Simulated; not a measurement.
# CoSn3: magnetic states

This session on CoSn3 sets out to find which magnetic order is lowest.

Program: an electronic-structure code. Level of theory: DFT PBEsol, scalar-relativistic, plane waves, PAW for the base; runs at other levels say so in their headings and inputs. These are calculated values, not measurements.

2 further runs of the same task are left out: 2 set aside as unsound or not needed. Runs told in other sessions of the task aren't counted.

## 1. Starting point

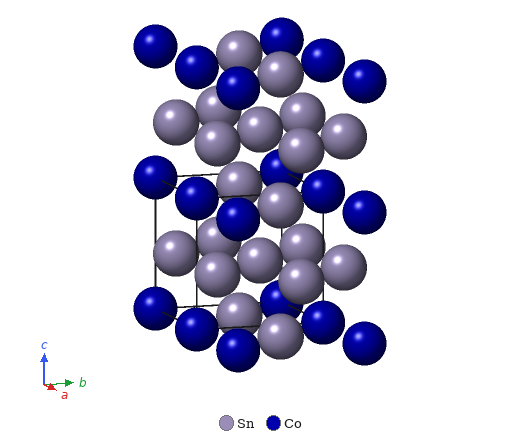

Start, viewed slightly off an axis; tin purple, cobalt blue. 2×1×2 cells are drawn. Atoms on the faces are drawn again on the opposite ones.

As a file:

```
Sn Co
1.0
     4.39766    0.00000    0.00000
     0.00000    4.39766    0.00000
     0.00000    0.00000    4.39766
Sn Co
3 1
Direct
  0.00000 0.50000 0.50000
  0.50000 0.00000 0.50000
  0.50000 0.50000 0.00000
  0.00000 0.00000 0.00000
```

It is the result of an earlier relaxation at this level (volume 21.26 Å³/atom; gap on the mesh: none (metal), site moments up to 1.3 μB).

This is a hypothetical structure, made by putting the elements on a prototype's sites.

## 2. Start: no spin polarisation, with r2SCAN

input.yaml reads:

```yaml
crystal:
  lattice:
    - [4.397664326, 0.0, 0.0]
    - [0.0, 4.397664326, 0.0]
    - [0.0, 0.0, 4.397664326]
  atoms:
    - { symbol: Sn, position: [0.0, 0.5, 0.5] }
    - { symbol: Sn, position: [0.5, 0.0, 0.5] }
    - { symbol: Sn, position: [0.5, 0.5, 0.0] }
    - { symbol: Co, position: [0.0, 0.0, 0.0] }
basis:
  ecutwfc: 500
kpoints:
  mp_grid: { grid: [10, 10, 10] }
hamiltonian:
  xc: r2scan
scf:
  occupations: { method: gaussian, width: 0.1 }
  lower_state_search: "off"
output:
  forces: true
  stress: true
  eigenvalues: true
```

Run with:

```bash
$ dft run input.yaml --threads 1 --pin off --max-ram 2560MiB --backend cpu --events-out ev --progress --plain --runs-dir out
```

Log, shortened:

```text
Warning: RAYON_NUM_THREADS=1 ignored (pool sized by the plan → 1); use --threads N
[...]
Pseudopotentials: kind: paw
Pseudopotential: Sn, paw, valence charge 14, recommended cutoff 500 eV (meta_gga), Sn.paw
Pseudopotential: Co, paw, valence charge 17, recommended cutoff 500 eV (meta_gga), Co.paw
Functional definition: r2SCAN
[...]
Crystal: 4 atoms, lattice volume = 85.048 Å³
Basis set: ecut = 500 eV, 2109 PW (Γ), exchange–correlation on 144×144×144 points (64 copies of the dense FFT grid, shifted against one another)
Bands: 36, of which v1, the nominal top of the filled ones, is band 30 counted from 1 (29 counted from 0)
Symmetry: 48 space group operations
Space group: Pm-3m (ITA 221), of the structure as read, at distance tolerance 4.4e-5 Å
k-points: 56 of 1000
[...]
SCF iter   1: F=-23243.748708 eV  HF=-23244.562285 eV  |F-HF|=8.14e-1  |Δ(HF+E_count)|=         —  Δρ=3.77e-2  dr2=1.07e0  dr2_τ=4.33e-2  ethr=1.77e-3  ⟨swp⟩=6.9  Hψ=8599  notcnv=0  defer=1
[...]
SCF iter  12: F=-23244.611550 eV  HF=-23244.611550 eV  |F-HF|=2.22e-8  |Δ(HF+E_count)|=   5.57e-8  Δρ=9.10e-6  dr2=5.21e-8  dr2_τ=2.90e-9  ethr=1.69e-10  ⟨swp⟩=7.6  Hψ=8971  notcnv=0
[...]
SCF converged after 12 iterations
Free energy (F): -23244.611550 eV
[...]
E sigma→0 (E₀):  -23244.602238 eV
Entropy (-TS):   -0.018624 eV (-4.656 meV/atom)
Fermi energy:    13.089049 eV
[...]
--- Forces (eV/Å), atoms counted from 1 ---
  atom   1  Sn     0.00000000    -0.00000000     0.00000000
  atom   2  Sn    -0.00000000    -0.00000000     0.00000000
  atom   3  Sn     0.00000000    -0.00000000     0.00000000
  atom   4  Co    -0.00000000    -0.00000000    -0.00000000
[...]
--- Stress (GPa, compression-positive) ---
        0.325675       0.000000       0.000000
        0.000000       0.325675       0.000000
        0.000000       0.000000       0.325675
  P = ⅓ Tr σ = 0.3257 GPa (3.257 kbar)
--- Band table (eV; the first three rows and the last of 56) ---
[...]
```

Wall time 25 s (1 thread of AMD EPYC 7R43 (Zen 3), shared host); peak memory 0.72 GiB.

Result: -5811.1506 eV/atom at zero smearing, pressure 0.33 GPa and no gap on the mesh.

## 3. Start: ferromagnetic, with r2SCAN

Edit input.yaml of step 2 so:

```diff
@@ -9,3 +9,3 @@
     - { symbol: Sn, position: [0.5, 0.5, 0.0] }
-    - { symbol: Co, position: [0.0, 0.0, 0.0] }
+    - { symbol: Co, position: [0.0, 0.0, 0.0], spin: 2.0 }
 basis:
@@ -23 +23,4 @@
   eigenvalues: true
+  populations: true
+magnetization:
+  spin_polarized: true
```

Run with:

```bash
$ dft run input.yaml --threads 1 --pin off --max-ram 2560MiB --backend cpu --events-out ev --progress --plain --runs-dir out
```

Log:

```text
Warning: RAYON_NUM_THREADS=1 ignored (pool sized by the plan → 1); use --threads N
Engine: dft, x86_64-unknown-linux-gnu
[... 4 set-up lines as earlier in the session ...]
  parameter k0 = 0.174
  parameter k1 = 0.065
  parameter a1 = 4.9479
  exchange = r2scan_x(k0 = k0, k1 = k1, a1 = a1)
  correlation = r2scan_c
Crystal: 4 atoms, lattice volume = 85.048 Å³
Basis set: ecut = 500 eV, 2109 PW (Γ), exchange–correlation on 144×144×144 points (64 copies of the dense FFT grid, shifted against one another)
Bands: 37, of which v1, the nominal top of the filled ones, is band 30 counted from 1 (29 counted from 0)
[... 2 set-up lines as earlier in the session ...]
Magnetic group: BNS 221.92 (UNI 1594), of the structure as read, at distance tolerance 4.4e-5 Å
k-points: 56 of 1000
Non-local potential: Sn, projectors of the file, l = 0: 2, l = 1: 2, l = 2: 2, l = 3: 2
Non-local potential: Co, projectors of the file, l = 0: 3, l = 1: 2, l = 2: 3, l = 3: 1
PAW form: soft (Blöchl's): semilocal exchange-correlation on the pseudo side does not see the compensation charge
PAW frozen core: Sn, regenerated for the run's functional (the file was generated under x = pbe(κ = 0.804, μ = 0.2195149727645171), c = pbe(β = 0.06672455060314922))
PAW frozen core: Co, regenerated for the run's functional (the file was generated under x = pbe(κ = 0.804, μ = 0.2195149727645171), c = pbe(β = 0.06672455060314922))
PAW one-centre angular grid: Sn, 590 points (default); XC on 249 of its mesh's 2787 points in the sphere
PAW one-centre angular grid: Co, 590 points (default); XC on 160 Gauss nodes
Initial density: superposition of atomic densities (chi_scale 0.1, normalization cell)
Starting moments: Σ|m| = 2 μB on 1 of 4 sites
Initial wavefunctions: pseudopotential atomic-orbital guess
Functional: x = r2scan, c = r2scan; τ floored in thin density (d = 2e-4 eV/Å³)
SCF iter   1: F=-23212.004905 eV  HF=-23247.753193 eV  |F-HF|=3.57e1  |Δ(HF+E_count)|=         —  Δρ=1.82e-1 (↑4.12e-2 ↓1.82e-1)  dr2=4.04e1  dr2_τ=2.09e-1  dr2_m=4.05e0  M=0.343 μB ∫|m|=0.458 μB  β_m=0.30  ethr=3.10e-3  ⟨swp⟩=6.8  Hψ=17335  notcnv=0  defer=10
preconditioner: auto → Kerker (q_TF=auto, 2.567 Å⁻¹)  [metal: Δε(μ)=0.035 eV  Ē_g=17.897 eV  σ=0.100 eV  W_gap=0.19  n_scr=26 (ndim 8)  ℏωp=28.8 eV  f_vac=0.000  D(μ)=1.77/eV (n_scr^D=6)]
spin=Collinear: Kerker preconditioning applied to the charge; magnetization (m = ρ↑ − ρ↓) channel mixes plain (no charge-response kernel on spin).
SCF iter   2: F=-23220.259627 eV  HF=-23246.597964 eV  |F-HF|=2.63e1  |Δ(HF+E_count)|=    1.16e0  Δρ=1.63e-1 (↑5.94e-2 ↓1.63e-1)  dr2=2.87e1  dr2_τ=5.68e-2  dr2_m=2.26e0  M=2.538 μB ∫|m|=2.711 μB  β_m=1.00  ethr=3.10e-3  ⟨swp⟩=3.1  Hψ=10416  notcnv=0  defer=207  κ⁻¹=1.0e0(r=1)
SCF iter   3: F=-23243.601582 eV  HF=-23244.269100 eV  |F-HF|=6.68e-1  |Δ(HF+E_count)|=    2.33e0  Δρ=6.42e-2 (↑3.65e-2 ↓6.42e-2)  dr2=1.74e0  dr2_τ=2.51e-1  dr2_m=1.91e0  M=1.321 μB ∫|m|=1.665 μB  β_m=0.30  ethr=3.10e-3  ⟨swp⟩=2.8  Hψ=9651  notcnv=0  defer=181  κ⁻¹=5.5e-5(r=2)
SCF iter   4: F=-23244.479734 eV  HF=-23244.625762 eV  |F-HF|=1.46e-1  |Δ(HF+E_count)|=   3.57e-1  Δρ=2.76e-2 (↑2.76e-2 ↓1.09e-2)  dr2=7.06e-1  dr2_τ=2.06e-2  dr2_m=1.12e-1  M=1.787 μB ∫|m|=2.144 μB  β_m=1.00  ethr=2.94e-3  ⟨swp⟩=2.0  Hψ=6090  notcnv=0  defer=202  κ⁻¹=4.5e-5(r=3)
SCF iter   5: F=-23244.973226 eV  HF=-23244.897171 eV  |F-HF|=7.61e-2  |Δ(HF+E_count)|=   2.71e-1  Δρ=8.79e-3 (↑8.79e-3 ↓5.84e-3)  dr2=9.36e-2  dr2_τ=4.08e-3  dr2_m=1.20e-2  M=1.676 μB ∫|m|=2.065 μB  β_m=0.30  ethr=1.20e-3  ⟨swp⟩=2.0  Hψ=6943  notcnv=0  defer=202  κ⁻¹=1.5e-6(r=4)
SCF iter   6: F=-23245.008837 eV  HF=-23244.962381 eV  |F-HF|=4.65e-2  |Δ(HF+E_count)|=   6.52e-2  Δρ=8.14e-3 (↑3.18e-3 ↓8.14e-3)  dr2=3.65e-2  dr2_τ=6.00e-4  dr2_m=1.99e-2  M=1.629 μB ∫|m|=2.010 μB  β_m=1.20  ethr=1.59e-4  ⟨swp⟩=2.0  Hψ=9068  notcnv=0  defer=192
Mixer restart at iter 6: flushing history
spin-set hold released at iteration 6 (site moments contracting): the magnetisation degrees of freedom join the quasi-Newton model from the next iteration; the mixer history was flushed
SCF iter   7: F=-23245.041016 eV  HF=-23245.006081 eV  |F-HF|=3.49e-2  |Δ(HF+E_count)|=   4.37e-2  Δρ=3.97e-3 (↑3.25e-3 ↓3.97e-3)  dr2=1.15e-3  dr2_τ=1.23e-4  dr2_m=9.99e-3  M=1.676 μB ∫|m|=2.059 μB  β_m=1.20  ethr=6.18e-5  ⟨swp⟩=2.0  Hψ=8296  notcnv=0  defer=191  κ⁻¹=1.0e0(r=1)
SCF iter   8: F=-23245.047313 eV  HF=-23245.016387 eV  |F-HF|=3.09e-2  |Δ(HF+E_count)|=   1.03e-2  Δρ=1.91e-3 (↑1.91e-3 ↓8.63e-4)  dr2=3.27e-3  dr2_τ=2.93e-5  dr2_m=4.75e-4  M=1.682 μB ∫|m|=2.063 μB  β_m=1.20  ethr=1.94e-6  ⟨swp⟩=2.0  Hψ=7774  notcnv=0  defer=191  κ⁻¹=9.0e-3(r=2)
SCF iter   9: F=-23245.054235 eV  HF=-23245.035438 eV  |F-HF|=1.88e-2  |Δ(HF+E_count)|=   1.91e-2  Δρ=1.26e-3 (↑1.15e-3 ↓1.26e-3)  dr2=6.23e-4  dr2_τ=2.08e-5  dr2_m=7.95e-4  M=1.716 μB ∫|m|=2.093 μB  β_m=1.20  ethr=1.94e-6  ⟨swp⟩=2.0  Hψ=8029  notcnv=0  defer=191  κ⁻¹=8.7e-3(r=3)
SCF iter  10: F=-23245.057508 eV  HF=-23245.046332 eV  |F-HF|=1.12e-2  |Δ(HF+E_count)|=   1.09e-2  Δρ=1.04e-3 (↑1.04e-3 ↓9.67e-4)  dr2=7.24e-4  dr2_τ=1.08e-5  dr2_m=4.05e-4  M=1.733 μB ∫|m|=2.108 μB  β_m=1.20  ethr=1.06e-6  ⟨swp⟩=2.0  Hψ=7974  notcnv=0  defer=188  κ⁻¹=1.6e-4(r=4)
SCF iter  11: F=-23245.057799 eV  HF=-23245.047511 eV  |F-HF|=1.03e-2  |Δ(HF+E_count)|=   1.18e-3  Δρ=1.01e-3 (↑1.01e-3 ↓9.78e-4)  dr2=7.47e-4  dr2_τ=1.04e-5  dr2_m=4.12e-4  M=1.736 μB ∫|m|=2.111 μB  β_m=1.20  ethr=1.06e-6  ⟨swp⟩=1.0  Hψ=4728  notcnv=0  defer=191  κ⁻¹=1.8e-6(r=5)
SCF iter  12: F=-23245.061227 eV  HF=-23245.059517 eV  |F-HF|=1.71e-3  |Δ(HF+E_count)|=   1.20e-2  Δρ=4.28e-4 (↑4.28e-4 ↓4.04e-4)  dr2=2.33e-4  dr2_τ=3.01e-6  dr2_m=2.67e-6  M=1.774 μB ∫|m|=2.152 μB  β_m=1.20  ethr=1.06e-6  ⟨swp⟩=2.6  Hψ=7976  notcnv=0  defer=191  κ⁻¹=5.2e-7(r=6)
SCF iter  13: F=-23245.060759 eV  HF=-23245.060743 eV  |F-HF|=1.65e-5  |Δ(HF+E_count)|=   1.23e-3  Δρ=1.13e-3 (↑4.28e-4 ↓1.13e-3)  dr2=1.40e-3  dr2_τ=6.58e-6  dr2_m=1.06e-4  M=1.774 μB ∫|m|=2.154 μB  β_m=1.20  ethr=3.96e-7  ⟨swp⟩=2.0  Hψ=8079  notcnv=0  defer=191  κ⁻¹=5.0e-7(r=7)
SCF iter  14: F=-23245.061487 eV  HF=-23245.061627 eV  |F-HF|=1.40e-4  |Δ(HF+E_count)|=   8.84e-4  Δρ=6.35e-4 (↑1.75e-4 ↓6.35e-4)  dr2=3.89e-4  dr2_τ=1.16e-6  dr2_m=4.32e-5  M=1.788 μB ∫|m|=2.165 μB  β_m=1.20  ethr=3.96e-7  ⟨swp⟩=2.0  Hψ=7767  notcnv=0  defer=191  κ⁻¹=4.7e-7(r=8)
SCF iter  15: F=-23245.061361 eV  HF=-23245.061598 eV  |F-HF|=2.36e-4  |Δ(HF+E_count)|=   2.98e-5  Δρ=5.99e-4 (↑1.96e-4 ↓5.99e-4)  dr2=4.65e-4  dr2_τ=1.26e-6  dr2_m=3.39e-5  M=1.782 μB ∫|m|=2.159 μB  β_m=1.20  ethr=3.96e-7  ⟨swp⟩=2.0  Hψ=5249  notcnv=0  defer=191  κ⁻¹=5.8e-6(r=8)
SCF iter  16: F=-23245.061662 eV  HF=-23245.061666 eV  |F-HF|=4.02e-6  |Δ(HF+E_count)|=   6.81e-5  Δρ=1.08e-4 (↑5.30e-5 ↓1.08e-4)  dr2=1.95e-5  dr2_τ=4.54e-8  dr2_m=6.80e-7  M=1.788 μB ∫|m|=2.164 μB  β_m=1.20  ethr=3.96e-7  ⟨swp⟩=1.4  Hψ=4532  notcnv=0  defer=191  κ⁻¹=1.6e-5(r=8)
SCF iter  17: F=-23245.061667 eV  HF=-23245.061661 eV  |F-HF|=6.59e-6  |Δ(HF+E_count)|=   4.79e-6  Δρ=2.63e-5 (↑1.91e-5 ↓2.63e-5)  dr2=6.19e-7  dr2_τ=2.50e-8  dr2_m=9.96e-8  M=1.789 μB ∫|m|=2.165 μB  β_m=1.20  ethr=3.31e-8  ⟨swp⟩=1.2  Hψ=4041  notcnv=0  defer=191  κ⁻¹=3.5e-5(r=8)
SCF iter  18: F=-23245.061667 eV  HF=-23245.061665 eV  |F-HF|=1.79e-6  |Δ(HF+E_count)|=   4.49e-6  Δρ=6.17e-5 (↑8.56e-6 ↓6.17e-5)  dr2=3.14e-6  dr2_τ=2.49e-8  dr2_m=6.64e-7  M=1.790 μB ∫|m|=2.165 μB  β_m=1.20  ethr=1.05e-9  ⟨swp⟩=2.0  Hψ=7317  notcnv=0  defer=191  κ⁻¹=1.6e-5(r=8)
SCF iter  19: F=-23245.061669 eV  HF=-23245.061669 eV  |F-HF|=4.83e-7  |Δ(HF+E_count)|=   3.67e-6  Δρ=1.86e-5 (↑5.30e-6 ↓1.86e-5)  dr2=3.78e-7  dr2_τ=4.43e-9  dr2_m=5.98e-8  M=1.790 μB ∫|m|=2.166 μB  β_m=1.20  ethr=1.05e-9  ⟨swp⟩=2.1  Hψ=7332  notcnv=0  defer=191  κ⁻¹=6.6e-6(r=8)
SCF iter  20: F=-23245.061670 eV  HF=-23245.061669 eV  |F-HF|=4.74e-7  |Δ(HF+E_count)|=   2.39e-7  Δρ=9.69e-6 (↑6.39e-6 ↓9.69e-6)  dr2=1.55e-7  dr2_τ=4.27e-10  dr2_m=2.99e-9  M=1.790 μB ∫|m|=2.165 μB  β_m=1.20  ethr=6.41e-10  ⟨swp⟩=2.0  Hψ=5168  notcnv=0  defer=191  κ⁻¹=2.5e-6(r=8)
SCF iter  21: F=-23245.061670 eV  HF=-23245.061670 eV  |F-HF|=4.17e-8  |Δ(HF+E_count)|=   6.55e-7  Δρ=3.73e-6 (↑1.62e-6 ↓3.73e-6)  dr2=1.35e-8  dr2_τ=1.81e-10  dr2_m=2.78e-9  M=1.790 μB ∫|m|=2.166 μB  ethr=1.69e-10  ⟨swp⟩=10.4  Hψ=18479  notcnv=0
SCF 1 converged in 21 iterations: F = -23245.061670 eV  dr2 = 1.35e-8
this state was not tested for a lower state beside it, because the mixer in use, unlike msr1, does not test its closes by its own steps (another_mixer; see scf.mixing.algorithm and scf.lower_state_search)
SCF converged after 21 iterations
Magnetization: 1.7903 μB (30.3952 up, 28.6048 down)
Absolute magnetization: 2.1615 μB (∫|ρ↑−ρ↓|, with the PAW one-centre terms)
Spin contamination: 0.2345 ħ² per cell (⟨S²⟩ above its minimum at these occupations)
Per-site moments (μB) at R_I (Å): [(-0.008053927775882161, 1.282717534847417), (-0.00805392777588237, 1.282717534847417), (-0.008053927775882402, 1.282717534847417), (1.9089068758042478, 1.282717534847417)]
Free energy (F): -23245.061670 eV
Harris-Foulkes:  -23245.061670 eV  (|F-HF|=4.17e-8)
Internal energy: -23245.040722 eV  (E = F + TS)
E sigma→0 (E₀):  -23245.051196 eV
Entropy (-TS):   -0.020948 eV (-5.237 meV/atom)
Fermi energy:    13.394201 eV
--- Per-component energies (eV) ---
  E_band       = -532.841425
  E_kinetic    = 1012.114104
  E_local      = -5768.899531  (includes V_loc(G=0)·N_el)
  E_nonlocal   = 370.728704
  E_hartree    = 2985.018612
  E_xc         = -1280.617826
  E_vxc        = -541.916706  (∫ρ·V_xc dr)
  E_paw        = -14008.019073  (= ΣΔE_a)
  E_vpaw       = -1609.558005  (= ΣTr[D̂ρ^β])
  E_aug_tail   = 0.000034  (compensation charges beyond the density's cutoff)
  E_vtau       = 34.646079  (kinetic-family band-sum trace: ∫τ·v_τ [+ j·A + Jᵃ·Aᵃ] dr)
  E_ewald      = -6557.276498
  E_core_change = 1.910753  (= ΣΔE_core)
  E_smearing   = -0.020948  (= −TS)
  E_closure    = 0.000000  (closes the sum)
  Σ components = -23245.061670   (vs F -23245.061670, Δ=0.00e0)
--- Forces (eV/Å), atoms counted from 1 ---
  atom   1  Sn     0.00000000     0.00000000     0.00000000
  atom   2  Sn     0.00000000    -0.00000000     0.00000000
  atom   3  Sn     0.00000000    -0.00000000     0.00000000
  atom   4  Co    -0.00000000     0.00000000     0.00000000
  max |Σ_I F_I| component: 1.13e-28 eV/Å
--- Stress (GPa, compression-positive) ---
        4.156592      -0.000000       0.000000
       -0.000000       4.156592       0.000000
        0.000000       0.000000       4.156592
  P = ⅓ Tr σ = 4.1566 GPa (41.566 kbar)
--- Band table (eV; the first three rows and the last of 112) ---
  k-point 0 ↑: bands = ["-86.6419", "-48.5061", "-48.5061", "-48.5061", "-9.3752", "-9.3752", "-9.3752", "-9.3627", "-9.1711", "-9.1711", "-9.0296", "-9.0296", "-9.0296", "-9.0153", "-9.0153", "-8.8757", "-8.8665", "-8.8665", "-8.8665", "0.7185", "8.5622", "8.5622", "9.3536", "9.3536", "9.3536", "10.1488", "10.1488", "10.1488", "11.6133", "11.6133", "13.1674", "16.5191", "16.5191", "16.5191", "18.0174", "18.0174", "18.0174"]
  k-point 1 ↑: bands = ["-86.6419", "-48.5062", "-48.5061", "-48.5061", "-9.3736", "-9.3640", "-9.3640", "-9.3547", "-9.1699", "-9.1643", "-9.0312", "-9.0301", "-9.0301", "-9.0218", "-9.0152", "-8.8815", "-8.8796", "-8.8796", "-8.8665", "0.8012", "7.5990", "8.6229", "9.3736", "9.3736", "10.0015", "10.1492", "10.2177", "10.2177", "11.5453", "11.8064", "13.5259", "16.2380", "16.2854", "16.2854", "17.5211", "17.7941", "17.7941"]
  k-point 2 ↑: bands = ["-86.6419", "-48.5062", "-48.5061", "-48.5061", "-9.3694", "-9.3322", "-9.3312", "-9.3312", "-9.1668", "-9.1451", "-9.0405", "-9.0354", "-9.0317", "-9.0317", "-9.0147", "-8.9168", "-8.9168", "-8.8982", "-8.8664", "1.0477", "6.3095", "8.8027", "9.4086", "9.4086", "10.1503", "10.4499", "10.4499", "10.4768", "11.3373", "12.1583", "14.6911", "15.4707", "15.4707", "15.6651", "16.5227", "17.8186", "17.8186"]
  k-point 55 ↓: bands = ["-83.7215", "-45.6503", "-45.6503", "-45.6503", "-9.2625", "-9.2625", "-9.2625", "-9.2067", "-9.2067", "-9.2067", "-9.1990", "-9.0457", "-9.0457", "-9.0457", "-8.9864", "-8.9864", "-8.8830", "-8.8830", "-8.8830", "5.9311", "5.9311", "5.9311", "7.0224", "8.4445", "8.4445", "8.4445", "11.9180", "12.1591", "12.1591", "13.8783", "13.8783", "13.8783", "21.3186", "21.3186", "21.8975", "21.8975", "21.8975"]
--- Löwdin populations: 4 sites ---
  site symbol       q [e]    m [muB]
     0     Sn     14.0878    -0.0208
     1     Sn     14.0878    -0.0208
     2     Sn     14.0878    -0.0208
     3     Co     16.4491     1.8811
  spilling = 0.004876 (of n_electrons = 59.000000)
```

Run time: 82 s. Hardware: 1 thread of AMD EPYC 7R43 (Zen 3), shared host; peak memory 0.85 GiB.

Read-out: -5811.2628 eV/atom at zero smearing, pressure 4.16 GPa and no gap on the mesh. Site moments in spheres: Co +1.91 μB; cell moment 1.79 μB. The log warns that the state wasn't tested for a lower one.

## 4. Magnetic start with r2SCAN: antiferromagnetic, doubled cell, propagation vector (0, 0, 1/2)

input.yaml reads:

```yaml
crystal:
  lattice:
    - [4.397664326, 0.0, 0.0]
    - [0.0, 4.397664326, 0.0]
    - [0.0, 0.0, 8.795328652]
  atoms:
    - { symbol: Sn, position: [0.0, 0.5, 0.25] }
    - { symbol: Sn, position: [0.5, 0.0, 0.25] }
    - { symbol: Sn, position: [0.5, 0.5, 1.0] }
    - { symbol: Co, position: [0.0, 1.0, 1.0], spin: 2.0 }
    - { symbol: Sn, position: [0.0, 0.5, 0.75] }
    - { symbol: Sn, position: [0.5, 0.0, 0.75] }
    - { symbol: Sn, position: [0.5, 0.5, 0.5] }
    - { symbol: Co, position: [0.0, 1.0, 0.5], spin: -2.0 }
basis:
  ecutwfc: 500
kpoints:
  mp_grid: { grid: [10, 10, 5] }
hamiltonian:
  xc: r2scan
scf:
  occupations: { method: gaussian, width: 0.1 }
  lower_state_search: "off"
output:
  forces: true
  stress: true
  eigenvalues: true
  populations: true
magnetization:
  spin_polarized: true
```

Run with:

```bash
$ dft run input.yaml --threads 1 --pin off --max-ram 2560MiB --backend cpu --events-out ev --progress --plain --runs-dir out
```

Log, shortened:

```text
Warning: RAYON_NUM_THREADS=1 ignored (pool sized by the plan → 1); use --threads N
[...]
[... 4 set-up lines as earlier in the session ...]
[...]
Crystal: 8 atoms, lattice volume = 170.097 Å³
Basis set: ecut = 500 eV, 4277 PW (Γ), exchange–correlation on 144×144×288 points (64 copies of the dense FFT grid, shifted against one another)
Bands: 74, of which v1, the nominal top of the filled ones, is band 59 counted from 1 (58 counted from 0)
Symmetry: 16 space group operations
Space group: P4/mmm (ITA 123), of the structure as read, at distance tolerance 5.5e-5 Å
Magnetic group: BNS 123.348 (UNI 1008), of the structure as read, at distance tolerance 5.5e-5 Å
k-points: 63 of 500
[...]
Starting moments: Σ|m| = 4 μB on 2 of 8 sites
[...]
  atom   2  Sn    -0.00000000     0.00000000    -0.00000000
  atom   3  Sn     0.00000000     0.00000000     0.00000000
  atom   4  Co    -0.00000000     0.00000000     0.00000000
  atom   5  Sn     0.00000000     0.00000000     0.00000000
  atom   6  Sn     0.00000000     0.00000000     0.00000000
  atom   7  Sn     0.00000000     0.00000000     0.00000000
  atom   8  Co    -0.00000000     0.00000000     0.00000000
[...]
--- Stress (GPa, compression-positive) ---
        3.804317       0.000000       0.000000
        0.000000       3.804317       0.000000
        0.000000       0.000000       4.694319
  P = ⅓ Tr σ = 4.1010 GPa (41.010 kbar)
--- Band table (eV; the first three rows and the last of 126) ---
[...]
--- Löwdin populations: 8 sites ---
  site symbol       q [e]    m [muB]
     0     Sn     14.0904    -0.0000
     1     Sn     14.0904    -0.0000
     2     Sn     14.0989    -0.0291
     3     Co     16.4331     1.9631
     4     Sn     14.0904    -0.0000
     5     Sn     14.0904    -0.0000
     6     Sn     14.0989     0.0291
     7     Co     16.4331    -1.9631
  spilling = 0.004867 (of n_electrons = 118.000000)
```

Wall time 4 min (1 thread of AMD EPYC 7R43 (Zen 3), shared host); peak memory 1.7 GiB.

Read-out: -5811.2796 eV/atom at zero smearing, pressure 4.10 GPa and no gap on the mesh. Site moments in spheres: Co +1.96, Co -1.96 μB; cell moment 0.00 μB. The log warns that the state wasn't tested for a lower one.

(Continued in part 2 of 2.)
